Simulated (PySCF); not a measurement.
# Si4H10: electronic excitations at several levels of theory

How much do the electronic excitations of Si4H10 (`[SiH3][SiH]([SiH3])[SiH3]`) depend on the level of theory, and what does each level cost?

Programs: PySCF 2.14.0, with density-fitted response routines of our own. Each step states its level of theory. These are calculated values for one molecule in the gas phase, unless marked as measured. Atoms are numbered from 0 throughout.

### 1 The molecule as given

14 atoms, charge 0, multiplicity 1; geometry from: GFN2-xTB. The atoms were then displaced at random by about 0.01 Å, so the start is not that level's minimum.

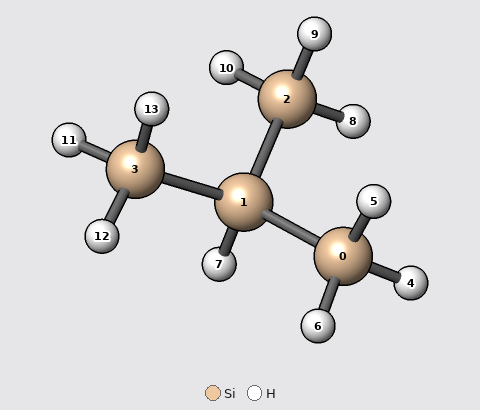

The starting geometry (silicon light orange, hydrogen white), atoms numbered.

### 2 Geometry optimisation at PBE0-D3(BJ)/def2-SVP

Job settings and geometry (Å):

```
{"job": {"xc": "PBE0", "basis": "def2-SVP", "d3": "d3bj", "grid": 1, "shake": 0.01, "kind": "geom"}, "charge": 0, "multiplicity": 1}
Si     0.013880     2.086940    -0.887210
Si     0.044560     0.157200     0.374830
Si     1.900950    -1.152050    -0.076700
Si    -1.906490    -1.039020     0.269760
H      1.200550     2.921250    -0.772820
H     -0.144440     1.805680    -2.319470
H     -1.119100     2.989800    -0.554750
H      0.203040     0.603980     1.783770
H      3.184820    -0.423220     0.106710
H      1.892070    -1.645180    -1.438020
H      2.009920    -2.335500     0.799300
H     -1.942490    -2.220890     1.147240
H     -3.143740    -0.240600     0.635600
H     -2.200700    -1.523460    -1.080960
```

Started as:

```console
> OMP_NUM_THREADS=1 python probes_run.py task.json out
```

The driver reads the jobs from task.json and runs them one after another.

Log:

```text
step   0  E = -1163.10888792  max force = 0.023580
step   1  E = -1163.11572535  max force = 0.005616
step   2  E = -1163.11638993  max force = 0.001934
step   3  E = -1163.11657287  max force = 0.001110
step   4  E = -1163.11662976  max force = 0.001409
step   5  E = -1163.11669475  max force = 0.000930
step   6  E = -1163.11670736  max force = 0.000357
optimisation converged
```

Run time: 68 s. Hardware: 1 thread of Arm Neoverse N1, shared host; peak memory 0.52 GiB.

Relaxation path:

```csv
step,energy from step 0 (eV),largest force component (eV/Å)
0,0.0000,1.2125
1,-0.1861,0.2888
2,-0.2041,0.0995
3,-0.2091,0.0571
4,-0.2107,0.0725
5,-0.2124,0.0478
6,-0.2128,0.0184
```

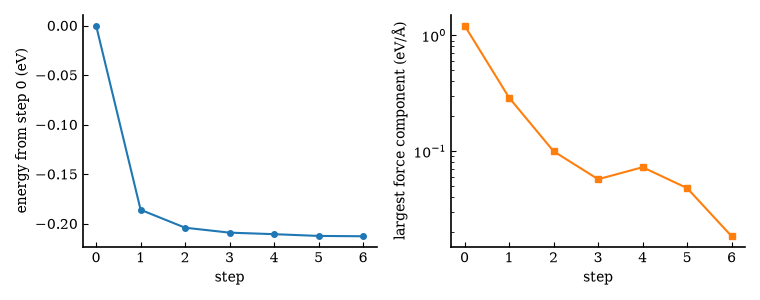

Energy and force, step by step.

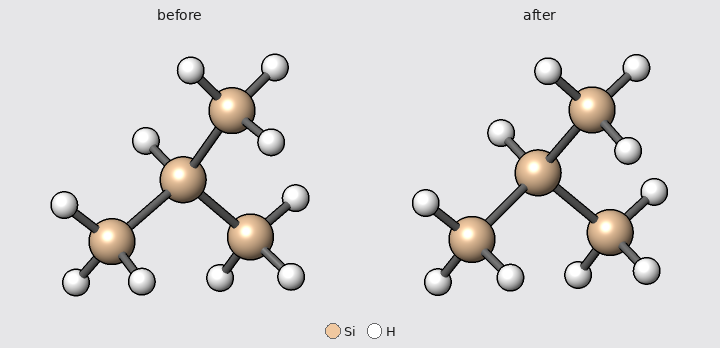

The geometry before (left) and after (right).

Distances of close pairs at the start and the end, largest changes first:

```csv
bond,before (Å),after (Å),change (Å)
Si1–Si3,2.291,2.343,+0.052
Si2–H9,1.448,1.496,+0.048
Si0–H4,1.455,1.495,+0.040
Si0–Si1,2.306,2.345,+0.039
Si3–H13,1.465,1.496,+0.031
Si1–Si2,2.316,2.344,+0.028
Si0–H5,1.468,1.496,+0.028
Si3–H11,1.472,1.496,+0.023
```

The final coordinates are the input of the step that follows.

```csv
at the end point,value
point group (found at 0.08 Å tolerance),C3v
"rotational constants (GHz, main isotopes)","1.888, 1.880, 1.048"
dipole moment (D),0.14
```

### 3 Excited states and response: HF/def2-SVPD

Job settings and geometry (Å):

```
{"job": {"kind": "uv", "xc": "HF", "basis": "def2-SVPD", "ip": true}, "charge": 0, "multiplicity": 1}
Si     0.011643     2.000213    -0.817014
Si     0.075949     0.154813     0.628015
Si     1.881405    -1.215787     0.029479
Si    -1.915547    -1.055934     0.388046
H      1.269777     2.802247    -0.715784
H     -0.130612     1.503687    -2.221038
H     -1.153035     2.882981    -0.499586
H      0.228534     0.620982     2.044643
H      3.173027    -0.471861     0.149802
H      1.702988    -1.644881    -1.392510
H      1.940194    -2.432868     0.896221
H     -1.910556    -2.270258     1.261126
H     -3.101234    -0.214017     0.737329
H     -2.040667    -1.490110    -1.038213
```

Level: TDDFT HF/def2-SVPD, vertical, gas phase, core orbitals frozen in the response.

Log:

```text
final grid: 101424 points
cycle   1  E = -1161.1204530135  dE = -5.465e-01  |g| = 3.163e-01  |ddm| = 3.558e+00
cycle   2  E = -1161.1771770323  dE = -5.672e-02  |g| = 9.245e-02  |ddm| = 8.025e-01
cycle   3  E = -1161.1830289876  dE = -5.852e-03  |g| = 2.867e-02  |ddm| = 3.755e-01
cycle   4  E = -1161.1835776340  dE = -5.486e-04  |g| = 5.002e-03  |ddm| = 1.059e-01
cycle   5  E = -1161.1835997205  dE = -2.209e-05  |g| = 1.387e-03  |ddm| = 2.164e-02
cycle   6  E = -1161.1836017700  dE = -2.050e-06  |g| = 2.696e-04  |ddm| = 6.591e-03
cycle   7  E = -1161.1836018623  dE = -9.224e-08  |g| = 5.514e-05  |ddm| = 1.681e-03
cycle   8  E = -1161.1836018662  dE = -3.963e-09  |g| = 1.107e-05  |ddm| = 3.806e-04
cycle   9  E = -1161.1836018664  dE = -1.510e-10  |g| = 2.527e-06  |ddm| = 7.227e-05
converged SCF energy = -1161.1836018664

Static polarisability (au): isotropic 115.226, principal 97.955 123.796 123.927

Singlet excitations
state   eV       nm        f      main configurations
  1   7.2083    172.0   0.00001   H->L+2 0.22, H-1->L+1 0.21, H->L+5 0.13
  2   7.4765    165.8   0.07670   H->L+6 0.31, H-1->L+6 0.27
  3   7.4823    165.7   0.07676   H-1->L+6 0.30, H->L+6 0.29
  4   7.9175    156.6   0.00837   H->L+1 0.25, H->L+4 0.20, H-1->L+2 0.18
  5   7.9626    155.7   0.33257   H-1->L+5 0.21, H-1->L+2 0.20, H->L+4 0.15
  6   7.9724    155.5   0.34250   H-1->L+1 0.18, H->L+2 0.17, H-1->L+4 0.17
  7   8.2428    150.4   0.25386   H->L 0.19, H->L+1 0.17, H->L+4 0.15
  8   8.2466    150.3   0.23124   H-1->L 0.21, H->L+2 0.13, H-1->L+4 0.13
  9   8.3282    148.9   0.26084   H->L+3 0.71, H->L+4 0.09
 10   8.3379    148.7   0.28234   H-1->L+3 0.72

Triplet excitations (Tamm-Dancoff, eV): 6.2473 6.2508 6.2802 6.7910
Vertical ionisation energy (delta-SCF) = 9.2083 eV
```

It took 26 s on 1 thread of Arm Neoverse N1, shared host; peak memory 0.72 GiB.

Frontier orbitals and where they lie:

```csv
orbital,eV,atoms
HOMO−3,-13.04,"Si3 16 %, Si0 16 %, Si2 15 %"
HOMO−2,-12.07,"Si1 32 %, H7 24 %, Si3 9 %"
HOMO−1,-10.46,"Si1 34 %, Si2 24 %, Si3 18 %"
HOMO,-10.45,"Si1 34 %, Si0 27 %, Si3 12 %"
LUMO,2.30,"Si2 22 %, Si3 21 %, Si0 20 %"
LUMO+1,2.42,"Si0 31 %, Si3 17 %, Si1 10 %"
LUMO+2,2.42,"Si2 28 %, Si3 22 %, Si1 10 %"
```

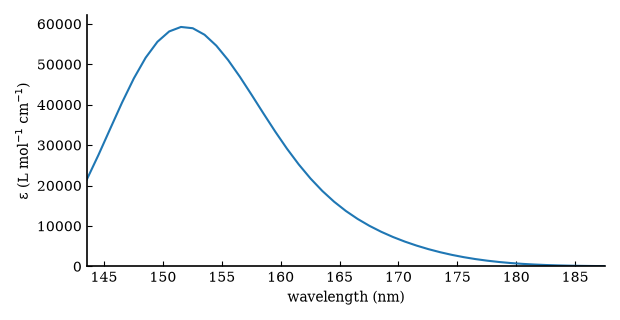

Absorption spectrum: each of the 10 states is a Gaussian band of 0.4 eV half-width at 1/e. Beyond the last state computed it falls off for lack of states.

Further results of this job:

```csv
property,computed
dipole moment (D),0.23
polarisability (Å³),17.07
HOMO–LUMO gap (eV),12.75
−ε(HOMO) (eV),10.45
```

### 4 Ultraviolet spectrum: LDA/def2-SVPD

Settings changed since step 3:

```diff
@@ -1,2 +1,2 @@
-{"job": {"kind": "uv", "xc": "HF", "basis": "def2-SVPD", "ip": true}, "charge": 0, "multiplicity": 1}
+{"job": {"kind": "uv", "xc": "LDA", "basis": "def2-SVPD", "ip": true}, "charge": 0, "multiplicity": 1}
 Si     0.011643     2.000213    -0.817014
```

Method: TDDFT LDA/def2-SVPD, vertical, gas phase, core orbitals frozen in the response.

Log:

```text
coarse grid: 12696 points
cycle   1  E = -1158.7265063186  dE = -3.276e-01  |g| = 1.732e-01  |ddm| = 3.945e+00
cycle   2  E = -1158.7347348837  dE = -8.229e-03  |g| = 6.134e-02  |ddm| = 5.739e-01
cycle   3  E = -1158.7359897131  dE = -1.255e-03  |g| = 3.646e-02  |ddm| = 2.447e-01
cycle   4  E = -1158.7365080351  dE = -5.183e-04  |g| = 6.904e-03  |ddm| = 9.388e-02
cycle   5  E = -1158.7365290678  dE = -2.103e-05  |g| = 9.674e-04  |ddm| = 1.508e-02
cycle   6  E = -1158.7365294252  dE = -3.574e-07  |g| = 1.663e-04  |ddm| = 2.116e-03
final grid: 101424 points
cycle   7  E = -1158.8777164700  dE = -6.199e-06  |g| = 9.941e-04  |ddm| = 5.332e-02
cycle   8  E = -1158.8777164071  dE =  6.291e-08  |g| = 8.889e-04  |ddm| = 4.153e-03
cycle   9  E = -1158.8777166949  dE = -2.878e-07  |g| = 2.757e-04  |ddm| = 2.637e-03
cycle  10  E = -1158.8777167286  dE = -3.367e-08  |g| = 5.396e-05  |ddm| = 6.559e-04
cycle  11  E = -1158.8777167297  dE = -1.145e-09  |g| = 5.292e-06  |ddm| = 1.062e-04
cycle  12  E = -1158.8777167297  dE = -1.319e-11  |g| = 1.400e-06  |ddm| = 1.638e-05
converged SCF energy = -1158.8777167297

Static polarisability (au): isotropic 133.755, principal 109.336 145.875 146.056

Singlet excitations
state   eV       nm        f      main configurations
  1   5.9813    207.3   0.00282   H->L 0.40, H-1->L+1 0.24, H->L+1 0.23
  2   6.0041    206.5   0.00189   H->L+2 0.51, H-1->L 0.21, H->L+1 0.11
  3   6.0163    206.1   0.00166   H-1->L+2 0.63, H->L 0.12, H-1->L+1 0.10
  4   6.1010    203.2   0.00002   H-1->L 0.33, H->L+1 0.31, H-1->L+1 0.17
  5   6.1984    200.0   0.00547   H->L+3 0.92
  6   6.2063    199.8   0.00513   H-1->L+3 0.92
  7   6.3688    194.7   0.00051   H-1->L+4 0.40, H->L+5 0.30, H->L+4 0.19
  8   6.4282    192.9   0.04510   H->L+5 0.29, H-1->L+4 0.25, H-1->L+2 0.10
  9   6.4374    192.6   0.04175   H-1->L+5 0.32, H->L+4 0.25, H->L+2 0.12
 10   6.5751    188.6   0.27456   H->L+2 0.15, H-1->L+1 0.12, H->L+4 0.11

Triplet excitations (Tamm-Dancoff, eV): 5.6209 5.6250 5.6380 5.6930
Vertical ionisation energy (delta-SCF) = 9.5125 eV
```

It took 93 s on 1 thread of Arm Neoverse N1, shared host; peak memory 0.54 GiB.

Key values: HOMO -7.01 eV, LUMO -1.16 eV; lowest singlet 5.98 eV.

### 5 TDDFT and polarisability: PBE/def2-SVPD

Settings changed since step 4:

```diff
@@ -1,2 +1,2 @@
-{"job": {"kind": "uv", "xc": "LDA", "basis": "def2-SVPD", "ip": true}, "charge": 0, "multiplicity": 1}
+{"job": {"kind": "uv", "xc": "PBE", "basis": "def2-SVPD", "ip": true}, "charge": 0, "multiplicity": 1}
 Si     0.011643     2.000213    -0.817014
```

Method: TDDFT PBE/def2-SVPD, vertical, gas phase, core orbitals frozen in the response.

Log:

```text
coarse grid: 12696 points
cycle   1  E = -1162.7814596391  dE = -3.443e-01  |g| = 1.742e-01  |ddm| = 4.070e+00
cycle   2  E = -1162.7903474021  dE = -8.888e-03  |g| = 6.187e-02  |ddm| = 5.404e-01
cycle   3  E = -1162.7915984039  dE = -1.251e-03  |g| = 2.963e-02  |ddm| = 1.815e-01
cycle   4  E = -1162.7919930996  dE = -3.947e-04  |g| = 4.433e-03  |ddm| = 7.512e-02
cycle   5  E = -1162.7920001311  dE = -7.031e-06  |g| = 8.705e-04  |ddm| = 1.209e-02
final grid: 101424 points
cycle   6  E = -1162.9808721342  dE = -1.054e-05  |g| = 1.502e-03  |ddm| = 5.115e-02
cycle   7  E = -1162.9808719653  dE =  1.689e-07  |g| = 1.636e-03  |ddm| = 7.310e-03
cycle   8  E = -1162.9808730419  dE = -1.077e-06  |g| = 2.215e-04  |ddm| = 3.904e-03
cycle   9  E = -1162.9808730632  dE = -2.136e-08  |g| = 2.167e-05  |ddm| = 5.017e-04
cycle  10  E = -1162.9808730634  dE = -2.008e-10  |g| = 4.035e-06  |ddm| = 6.951e-05
converged SCF energy = -1162.9808730634

Static polarisability (au): isotropic 129.987, principal 106.418 141.685 141.859

Singlet excitations
state   eV       nm        f      main configurations
  1   6.0483    205.0   0.00292   H->L 0.45, H-1->L+1 0.28, H->L+1 0.18
  2   6.0711    204.2   0.00279   H->L+2 0.51, H-1->L 0.17, H->L+1 0.15
  3   6.0832    203.8   0.00261   H-1->L+2 0.76, H->L 0.08
  4   6.1689    201.0   0.00002   H-1->L 0.36, H->L+1 0.34, H->L 0.12
  5   6.3623    194.9   0.00120   H->L+3 0.87
  6   6.3700    194.6   0.00088   H-1->L+3 0.87
  7   6.4899    191.0   0.00105   H-1->L+4 0.42, H->L+5 0.27, H->L+4 0.21
  8   6.5277    189.9   0.04647   H->L+5 0.31, H-1->L+4 0.26
  9   6.5363    189.7   0.04236   H-1->L+5 0.34, H->L+4 0.24, H->L+2 0.12
 10   6.6613    186.1   0.28785   H->L+2 0.18, H-1->L+1 0.14, H->L+4 0.11

Triplet excitations (Tamm-Dancoff, eV): 5.5669 5.5698 5.5738 5.6608
Vertical ionisation energy (delta-SCF) = 9.4378 eV
```

It took 2.3 min on 1 thread of Arm Neoverse N1, shared host; peak memory 0.65 GiB.

In short: HOMO -6.96 eV, LUMO -1.01 eV; lowest singlet 6.05 eV.

### 6 TDDFT and polarisability: B3LYP/def2-SVPD

Settings changed since step 5:

```diff
@@ -1,2 +1,2 @@
-{"job": {"kind": "uv", "xc": "PBE", "basis": "def2-SVPD", "ip": true}, "charge": 0, "multiplicity": 1}
+{"job": {"kind": "uv", "xc": "B3LYP", "basis": "def2-SVPD", "ip": true}, "charge": 0, "multiplicity": 1}
 Si     0.011643     2.000213    -0.817014
```

Level: TDDFT B3LYP/def2-SVPD, vertical, gas phase, core orbitals frozen in the response.

Log:

```text
coarse grid: 12696 points
cycle   1  E = -1163.5423407592  dE = -3.937e-01  |g| = 1.514e-01  |ddm| = 3.915e+00
cycle   2  E = -1163.5477360462  dE = -5.395e-03  |g| = 6.006e-02  |ddm| = 4.687e-01
cycle   3  E = -1163.5487397215  dE = -1.004e-03  |g| = 3.242e-02  |ddm| = 2.036e-01
cycle   4  E = -1163.5491950812  dE = -4.554e-04  |g| = 4.133e-03  |ddm| = 7.791e-02
cycle   5  E = -1163.5492009740  dE = -5.893e-06  |g| = 9.991e-04  |ddm| = 1.112e-02
final grid: 101424 points
cycle   6  E = -1163.6952604271  dE = -5.971e-06  |g| = 1.122e-03  |ddm| = 3.637e-02
cycle   7  E = -1163.6952606901  dE = -2.630e-07  |g| = 8.658e-04  |ddm| = 4.534e-03
cycle   8  E = -1163.6952609789  dE = -2.888e-07  |g| = 8.294e-05  |ddm| = 1.904e-03
cycle   9  E = -1163.6952609811  dE = -2.233e-09  |g| = 4.102e-05  |ddm| = 2.632e-04
cycle  10  E = -1163.6952609819  dE = -7.685e-10  |g| = 3.211e-06  |ddm| = 1.010e-04
converged SCF energy = -1163.6952609819

Static polarisability (au): isotropic 125.673, principal 104.036 136.408 136.573

Singlet excitations
state   eV       nm        f      main configurations
  1   6.4537    192.1   0.00002   H->L+1 0.36, H-1->L 0.34, H->L 0.15
  2   6.5036    190.6   0.00683   H->L+2 0.34, H->L 0.32, H->L+1 0.23
  3   6.5140    190.3   0.00670   H->L+2 0.36, H-1->L+1 0.25, H-1->L 0.23
  4   6.5213    190.1   0.00905   H-1->L+2 0.81, H-1->L+1 0.10
  5   6.8079    182.1   0.00160   H->L+3 0.74, H-1->L 0.09, H->L+1 0.09
  6   6.8137    182.0   0.00358   H-1->L+3 0.71, H-1->L+1 0.11, H->L 0.10
  7   6.8908    179.9   0.09867   H-1->L+4 0.28, H->L+5 0.23, H-1->L+3 0.09
  8   6.8949    179.8   0.10270   H->L+4 0.30, H-1->L+5 0.21, H->L+2 0.08
  9   6.9576    178.2   0.00252   H->L+5 0.40, H-1->L+4 0.31, H-1->L+5 0.16
 10   7.0568    175.7   0.40187   H->L+4 0.15, H-1->L+5 0.14, H-1->L+1 0.13

Triplet excitations (Tamm-Dancoff, eV): 5.8641 5.8664 5.8693 6.0819
Vertical ionisation energy (delta-SCF) = 9.6705 eV
```

Run time: 2.6 min. Hardware: 1 thread of Arm Neoverse N1, shared host; peak memory 0.81 GiB.

Key values: HOMO -7.81 eV, LUMO -0.39 eV; lowest singlet 6.45 eV.

### 7 Ultraviolet spectrum: PBE0/def2-SVPD

Settings changed since step 6:

```diff
@@ -1,2 +1,2 @@
-{"job": {"kind": "uv", "xc": "B3LYP", "basis": "def2-SVPD", "ip": true}, "charge": 0, "multiplicity": 1}
+{"job": {"kind": "uv", "xc": "PBE0", "basis": "def2-SVPD", "ip": true}, "charge": 0, "multiplicity": 1}
 Si     0.011643     2.000213    -0.817014
```

Method: TDDFT PBE0/def2-SVPD, vertical, gas phase, core orbitals frozen in the response.

Log:

```text
coarse grid: 12696 points
cycle   1  E = -1162.9647211456  dE = -4.046e-01  |g| = 1.246e-01  |ddm| = 3.854e+00
cycle   2  E = -1162.9687993890  dE = -4.078e-03  |g| = 4.098e-02  |ddm| = 4.247e-01
cycle   3  E = -1162.9692373437  dE = -4.380e-04  |g| = 2.366e-02  |ddm| = 1.614e-01
cycle   4  E = -1162.9694741513  dE = -2.368e-04  |g| = 3.369e-03  |ddm| = 5.550e-02
cycle   5  E = -1162.9694782730  dE = -4.122e-06  |g| = 6.919e-04  |ddm| = 9.481e-03
final grid: 101424 points
cycle   6  E = -1163.1119724138  dE = -7.035e-06  |g| = 7.164e-04  |ddm| = 3.597e-02
cycle   7  E = -1163.1119725396  dE = -1.258e-07  |g| = 4.513e-04  |ddm| = 3.656e-03
cycle   8  E = -1163.1119726174  dE = -7.785e-08  |g| = 7.254e-05  |ddm| = 1.107e-03
cycle   9  E = -1163.1119726193  dE = -1.880e-09  |g| = 3.401e-05  |ddm| = 2.336e-04
cycle  10  E = -1163.1119726198  dE = -4.909e-10  |g| = 1.474e-06  |ddm| = 7.760e-05
converged SCF energy = -1163.1119726198

Static polarisability (au): isotropic 125.304, principal 103.631 136.060 136.221

Singlet excitations
state   eV       nm        f      main configurations
  1   6.5330    189.8   0.00004   H->L+1 0.33, H-1->L 0.30, H->L 0.19
  2   6.5709    188.7   0.00710   H->L+2 0.52, H->L+1 0.23, H->L 0.18
  3   6.5838    188.3   0.00550   H-1->L 0.25, H->L 0.23, H->L+2 0.19
  4   6.5875    188.2   0.00763   H-1->L+2 0.71, H-1->L+1 0.20
  5   6.9379    178.7   0.04639   H->L+3 0.18, H-1->L 0.16, H-1->L+3 0.15
  6   6.9414    178.6   0.04170   H->L+3 0.24, H-1->L+1 0.17, H-1->L+3 0.14
  7   6.9787    177.7   0.08125   H->L+3 0.42, H->L+4 0.21, H-1->L+5 0.16
  8   6.9826    177.6   0.06723   H-1->L+3 0.52, H-1->L+4 0.18, H->L+5 0.13
  9   7.0628    175.5   0.00174   H->L+5 0.38, H-1->L+4 0.32, H-1->L+5 0.15
 10   7.1884    172.5   0.39978   H->L+4 0.19, H-1->L+5 0.15, H-1->L+1 0.10

Triplet excitations (Tamm-Dancoff, eV): 5.8094 5.8124 5.8278 6.0711
Vertical ionisation energy (delta-SCF) = 9.6853 eV
```

It took 2.9 min on 1 thread of Arm Neoverse N1, shared host; peak memory 0.81 GiB.

Key values: HOMO -8.01 eV, LUMO -0.24 eV; lowest singlet 6.53 eV.

### 8 TDDFT and polarisability: BHandHLYP/def2-SVPD

Settings changed since step 7:

```diff
@@ -1,2 +1,2 @@
-{"job": {"kind": "uv", "xc": "PBE0", "basis": "def2-SVPD", "ip": true}, "charge": 0, "multiplicity": 1}
+{"job": {"kind": "uv", "xc": "BHandHLYP", "basis": "def2-SVPD", "ip": true}, "charge": 0, "multiplicity": 1}
 Si     0.011643     2.000213    -0.817014
```

Method: TDDFT BHandHLYP/def2-SVPD, vertical, gas phase, core orbitals frozen in the response.

Log:

```text
coarse grid: 12696 points
cycle   1  E = -1163.4901766279  dE = -4.548e-01  |g| = 1.780e-01  |ddm| = 3.709e+00
cycle   2  E = -1163.5047110223  dE = -1.453e-02  |g| = 5.631e-02  |ddm| = 5.650e-01
cycle   3  E = -1163.5060020320  dE = -1.291e-03  |g| = 2.715e-02  |ddm| = 2.253e-01
cycle   4  E = -1163.5063186593  dE = -3.166e-04  |g| = 4.136e-03  |ddm| = 6.681e-02
cycle   5  E = -1163.5063256076  dE = -6.948e-06  |g| = 4.286e-04  |ddm| = 1.019e-02
final grid: 101424 points
cycle   6  E = -1163.5998784311  dE = -2.714e-06  |g| = 4.254e-04  |ddm| = 2.124e-02
cycle   7  E = -1163.5998785160  dE = -8.497e-08  |g| = 2.150e-04  |ddm| = 2.080e-03
cycle   8  E = -1163.5998785345  dE = -1.843e-08  |g| = 3.957e-05  |ddm| = 6.263e-04
cycle   9  E = -1163.5998785354  dE = -9.134e-10  |g| = 1.483e-05  |ddm| = 1.769e-04
converged SCF energy = -1163.5998785354

Static polarisability (au): isotropic 120.869, principal 101.132 130.662 130.813

Singlet excitations
state   eV       nm        f      main configurations
  1   6.7992    182.4   0.00001   H->L+1 0.35, H-1->L 0.34, H->L 0.11
  2   6.9887    177.4   0.02979   H->L+2 0.63, H->L+6 0.18
  3   6.9969    177.2   0.03146   H-1->L+2 0.69, H-1->L+6 0.18
  4   7.0941    174.8   0.00591   H->L 0.35, H-1->L+1 0.34, H-1->L 0.11
  5   7.3170    169.4   0.15142   H-1->L+1 0.25, H->L 0.22, H->L+4 0.12
  6   7.3188    169.4   0.14653   H-1->L 0.24, H->L+1 0.23, H-1->L+4 0.11
  7   7.4298    166.9   0.01713   H->L+3 0.72, H->L+2 0.08
  8   7.4367    166.7   0.01302   H-1->L+3 0.70
  9   7.5544    164.1   0.02191   H-1->L+4 0.34, H->L+5 0.30, H->L+4 0.17
 10   7.5703    163.8   0.49277   H-1->L+5 0.18, H->L+3 0.14, H->L+5 0.12

Triplet excitations (Tamm-Dancoff, eV): 6.1129 6.1157 6.1195 6.5154
Vertical ionisation energy (delta-SCF) = 9.7686 eV
```

Run time: 2 min. Hardware: 1 thread of Arm Neoverse N1, shared host; peak memory 0.81 GiB.

In short: HOMO -8.95 eV, LUMO 0.61 eV; lowest singlet 6.80 eV.

(Continued in part 2 of 2.)
